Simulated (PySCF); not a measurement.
## Electronic structure of C₅H₅F₄ (doublet) in real space

The calculation's input:

```
{"job": {"kind": "epr", "basis": "pcH-1"}, "charge": 0, "multiplicity": 2}
F     -0.573509    -1.874439    -0.560910
C     -0.961584    -0.723057     0.054791
C     -1.261487     0.462697    -0.880493
C     -0.314298     1.266607    -0.072480
C      0.169945     0.102703     0.716539
C      1.588908    -0.346544     0.354179
F      2.488502     0.548867     0.797742
F      1.785552    -0.462126    -0.960222
F      1.914398    -1.517899     0.912058
H     -1.768406    -0.985344     0.743738
H     -0.927740     0.268632    -1.906051
H     -2.298906     0.801124    -0.923225
H      0.009016     2.284332    -0.108030
H      0.148932     0.173973     1.810198
```

Run with:

```sh
OMP_NUM_THREADS=1 python probes_run.py task.json out
```

Geometry: GFN2-xTB.

The calculation used PySCF, UKS B3LYP, pcH-1 on C F H, non-relativistic, mean-field spin-orbit, GIAO.

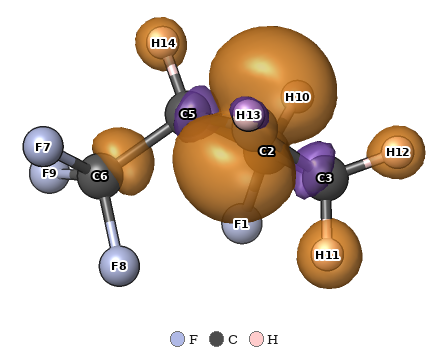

Figure 1. Isosurfaces of the spin density at +0.03 (orange) and −0.03 e/Å³ (purple), seen from one side.

Question: Which atoms carry the spin?

Answer: The unpaired spin (1 electron) lies mostly on C4 (about 0.7), in electrons by Hirshfeld's partition.

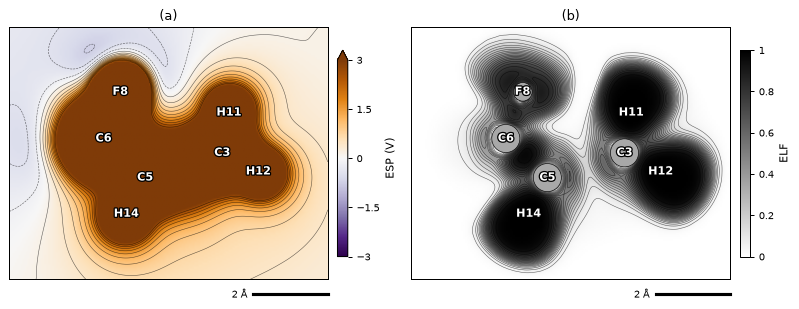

Figure 2. (a) molecular electrostatic potential; (b) ELF on the plane of atoms C6, C5 and H14. Grey discs cover the atomic cores in the ELF map.

Question: Read the bonding off the picture.

Answer:
- The plane passes through C, F and H nuclei.
- C–F (1.33 Å): the ELF peaks at about 0.85 between the atoms (a polar covalent bond).
- C–H (1.10 Å): the ELF climbs to about 1 towards the hydrogen, as it does in any bond to H; an ordinary covalent bond to hydrogen.
- C–C (1.53 Å): the ELF peaks at about 1 between the atoms: a shared electron pair.
- The ELF also peaks beside F8, away from the bonds: non-bonding electrons, paired or unpaired.
- Outside the dense part of the molecule the potential is most negative (−0.7 V) near F8.

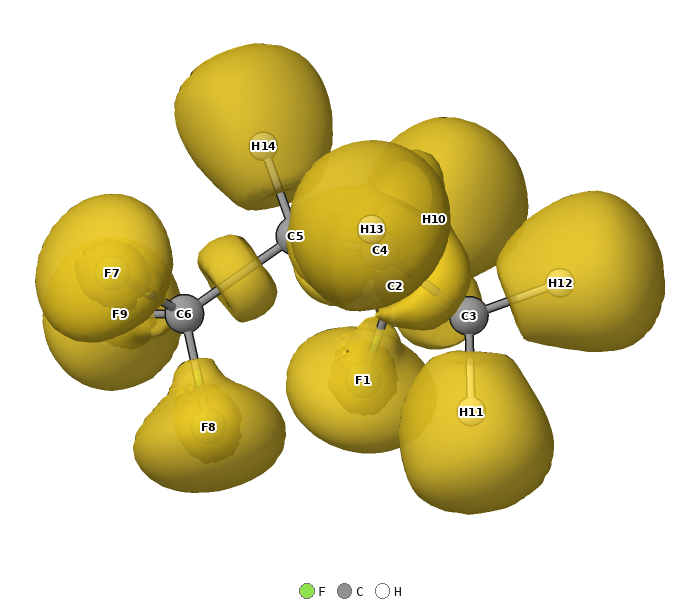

Figure 3. Isosurface of the ELF at 0.75 (yellow), seen from one side. Core shells and regions of very low density are left out.

Question: Identify the bonds, lone pairs and shells in this picture.

Answer: The surface consists of three regions between bonded C–C atoms (shared pairs), five regions around hydrogen nuclei and four regions on F in which the atom's valence shell and bonds are merged. Along the contacts the grid gives the following. C–C (1.48 Å): the ELF peaks at about 0.95 between the atoms (a covalent bond).

Cost: the PySCF run behind this (14 atoms in its input) took 63 s on one thread of Arm Neoverse V2, with a peak memory of 0.97 GiB. The host was shared, so the time is rough.
